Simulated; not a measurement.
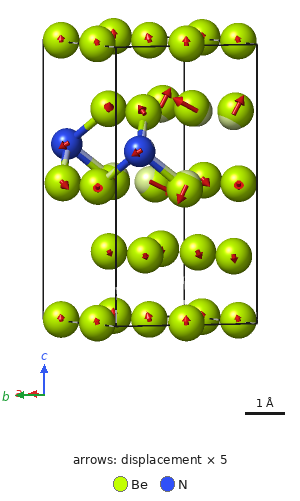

A relaxation of a defect cell of composition Be₁₆N. The starting structure is drawn faded, the final one solid; red arrows show the displacements, 5 times their true length.

Style: ball-and-stick. Shown: the cell of the calculation (origin shifted), from a free direction.

It is an interstitial N in hcp Be. The run was meant to prepare an end point of a later path (interstitial hop) calculation, from a guessed geometry; whether the relaxed structure still is that end point isn't judged here.

All numbers below come from DFT LDA, scalar-relativistic, plane waves, PAW. (plane-wave cutoff 420 eV; k-point mesh 5 × 5 × 3; occupations gaussian; smearing width 0.15 eV; no spin polarisation; atoms relaxed in a fixed cell; force threshold 0.03 eV/Å; at most 60 steps)

Which element moves most?

Answer. Beryllium: up to 0.16 Å, against 0.06 Å for nitrogen.

What happened in the run?

Answer. After 4 geometry steps the energy has fallen by 0.524 eV per cell of the calculation. The largest force component goes from 1.6 to 0.021 eV/Å. The largest move is that of a Be atom, 0.16 Å roughly along [0 −3 −1]. Largest moves by element: Be 0.16 Å, N 0.06 Å. The cell doesn't change. Near-neighbour distances that change, for instance: Be–N 1.535 → 1.650 Å, Be–N 1.584 → 1.650 Å, Be–N 1.614 → 1.650 Å, Be–N 1.577 → 1.613 Å. Among the angles between lasting bonds that change: Be–N–Be 85.5° → 92.6°, Be–N–Be 93.0° → 87.4°, Be–N–Be 87.1° → 92.6°.

Limits of the set-up: the cell has an odd number of electrons but was run without spin polarisation; the periodic images lie only 4.0 Å apart, so the values are limited by the cell's size.

Time and hardware: a run of the LDA relaxation behind this (17 atoms in its input) needed 60 s of wall time on one thread of Arm Neoverse V1. Launch command: `dft run input.yaml --threads 1 --pin off --max-ram 3072MiB --backend cpu --events-out ev --progress --plain --runs-dir out`. The host was shared with other jobs. The program was a development build.
